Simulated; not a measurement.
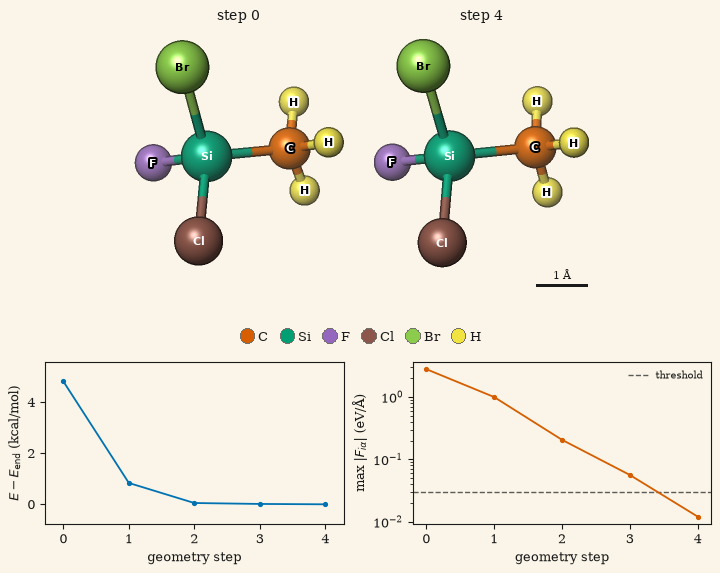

First and last geometry of a relaxation of CH3BrClFSi (coarse preliminary run), with the history of the run. Style: ball-and-stick. Shown at a tilt.

The start comes from a force field.

Theory: RKS PBE-D4/def2-SVP.

Input file:
```yaml
crystal:
  periodic: [false, false, false]
  atoms:
    - {symbol: C, position_ang: [-0.736400, -0.322800, 0.607100]}
    - {symbol: Si, position_ang: [0.673500, 0.124600, -0.447100]}
    - {symbol: F, position_ang: [1.922900, -0.655200, 0.103900]}
    - {symbol: Cl, position_ang: [0.405100, -0.432800, -2.385200]}
    - {symbol: Br, position_ang: [1.065100, 2.296400, -0.397000]}
    - {symbol: H, position_ang: [-0.995000, -1.336200, 0.582100]}
    - {symbol: H, position_ang: [-0.596800, 0.014500, 1.642200]}
    - {symbol: H, position_ang: [-1.646200, 0.254400, 0.238000]}
basis:
  gaussian: {orbitals: def2-SVP}
hamiltonian: {xc: pbe, dispersion: d4}
relax: {f_tol: 0.03, max_steps: 200}
```

**Read the history and describe the run.**

It converged. The energy falls by 4.81 kcal/mol in 4 geometry steps. Largest force component: 2.8 eV/Å at the start, 0.012 eV/Å at the end. The largest move after the best rigid fit is that of F3, 0.079 Å. Largest moves by element: F 0.079 Å, C 0.068 Å, Br 0.047 Å, H 0.046 Å, Cl 0.037 Å, Si 0.009 Å. Some distances before and after: C1–H6 1.046 → 1.108 Å, Si2–F3 1.572 → 1.631 Å, C1–Si2 1.816 → 1.857 Å, C1–H8 1.139 → 1.108 Å. Among the angles between lasting bonds that change: Si2–C1–H6 114.6° → 110.2°, H7–C1–H8 104.6° → 108.7°, C1–Si2–F3 106.9° → 110.2°. The run took roughly 29 core-seconds on a shared host.
